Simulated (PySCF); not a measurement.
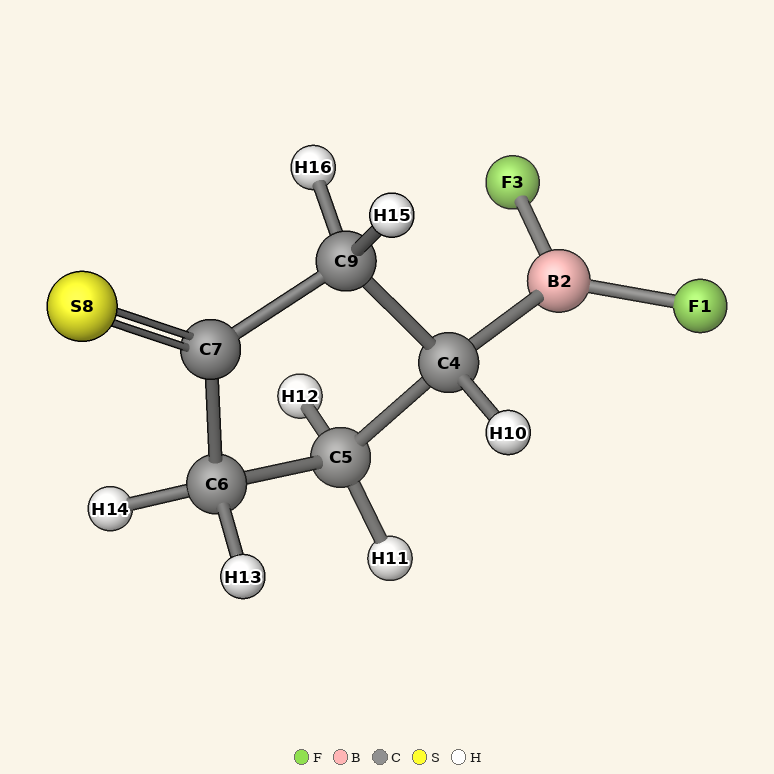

Computed geometry: PBE0-D3(BJ)/def2-SVP optimisation. No frequency run is at hand to confirm it as a minimum. Method: TDDFT PBE0/def2-SVPD, vertical, gas phase, core orbitals frozen in the response (PySCF 2.14.0), and the same with a continuum solvent (IEF-PCM, Bondi radii x 1.2, gas-phase geometry).

How do dipole (D), HOMO–LUMO gap (eV), lowest singlet (eV) change in acetone (ε = 20.5)?

```
   medium  dipole (D)  HOMO–LUMO gap (eV)  lowest singlet (eV)
gas phase        2.15                4.26                 2.51
  acetone        3.27                4.45                 2.69
```

Cost: of two timed runs behind this (TDDFT PBE0/def2-SVPD; inputs of 16 atoms), the shorter took 48 s of wall time and the longer 70 s, on one thread (processor not recorded).
